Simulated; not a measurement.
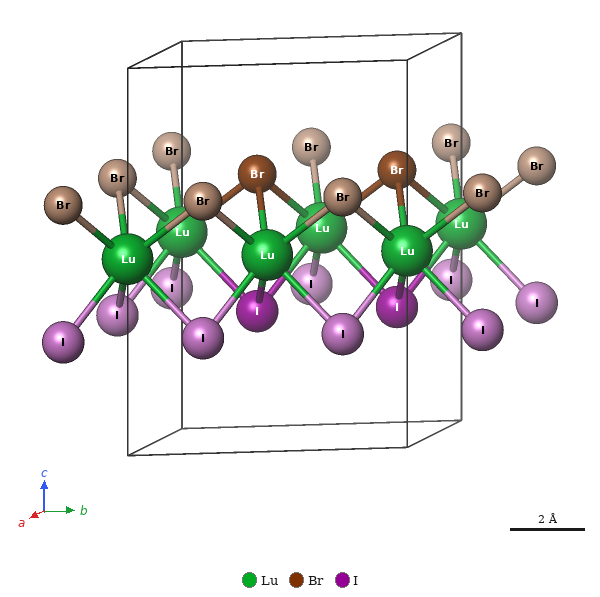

Fig. 1: The structure as given in the input (ball-and-stick view of the 1 × 2 repeat of the cell, with the vacuum cut short, seen slightly off an axis; neighbours outside the cell are drawn fainter). Near neighbours in the crystal (not all of them lie inside the picture): Lu has 3 Br at 2.86 to 2.88 Å and 3 I at 3.02 to 3.03 Å; Br has 3 Lu at 2.86 to 2.88 Å; I has 3 Lu at 3.02 to 3.03 Å.

## LuIBr: single-point calculation

LuIBr (slab, 3 atoms in the cell), set up with DFT, b3-lyp, dispersion d3bj, plane waves, PAW.

### The input
```yaml
crystal:
  lattice:
    - [3.9228991051, 0.0, 0.0]
    - [-1.9614495525, 3.3307159622, 0.0]
    - [0.0, 0.0, 32.0]
  atoms:
    - { symbol: Lu, position: [-0.0010592817, -0.0021185633, 0.5025259151], spin: 0.35 }
    - { symbol: Br, position: [0.3337199999, 0.6674399998, 0.5585791843] }
    - { symbol: I, position: [0.3340059485, 0.668011897, 0.4388949008] }
  periodic: [true, true, false]
basis:
  ecutwfc: 420
kpoints:
  mp_grid: { grid: [12, 12, 1] }
hamiltonian:
  xc: b3-lyp
  dispersion: d3bj
scf:
  occupations: { method: gaussian, width: 0.01 }
  lower_state_search: "off"
  max_iter: 100
output:
  forces: true
  eigenvalues: true
  stress: true
magnetization:
  spin_polarized: true
```

Run as:
```bash
dft run input.yaml --threads 4 --pin off --max-ram 10240MiB --backend cpu --events-out ev --progress --plain --runs-dir out
```

### Output
```
Error: YAML parse error: error: line 16 column 7: hamiltonian.xc: unknown variant `b3-lyp`, expected one of `lda`, `lda-pw`, `pw92`, `pbe`, `pbesol`, `rpbe`, `revpbe`, `blyp`, `pbe0`, `revpbe0`, `b3lyp`, `b3lyp5`, `hse06`, `wpbeh`, `hiss`, `lc_wpbe`, `cam_b3lyp`, `hf`, `r2scan`, `r2scanh`, `r2scan0`, `r2scan50`
  --> <input>:16:7
   |
14 |   mp_grid: { grid: [12, 12, 1] }
15 | hamiltonian:
16 |   xc: b3-lyp
   |       ^ hamiltonian.xc: unknown variant `b3-lyp`, expected one of `lda`, `lda-pw`, `pw92`, `pbe`, `pbesol`, `rpbe`, `revpbe`, `blyp`, `pbe0`, `revpbe0`, `b3lyp`, `b3lyp5`, `hse06`, `wpbeh`, `hiss`, `lc_wpbe`, `cam_b3lyp`, `hf`, `r2scan`, `r2scanh`, `r2scan0`, `r2scan50`
17 |   dispersion: d3bj
18 | scf:
   |
```

### What the run reported

| quantity | value |
| --- | --- |
| outcome | refused by the program |
| hardware | 4 threads of Arm Neoverse V1, 24 GiB of memory available, shared host |

The input was spoiled on purpose: an unknown functional (`hamiltonian.xc`). The program refused the input: “YAML parse error: error: line 16 column 7: hamiltonian.xc: unknown variant `b3-lyp`, expected one of `lda`, `lda-pw`, `pw92`, `pbe`, `pbesol`, `rpbe`, `revpbe`, `blyp`, `pbe0`, `revpbe0`, `b3lyp`, `b3lyp5`, `hse06`, `wpbeh`, `hiss`, `lc_wpbe`, `cam_b3lyp`, `hf`, `r2scan`, `r2scanh`, `r2scan0`, `r2scan50` …”

The run behind this (3 atoms in its input) lasted 0.02 s of wall time on 4 threads of Arm Neoverse V1. The machine was shared, and the program was a development build.
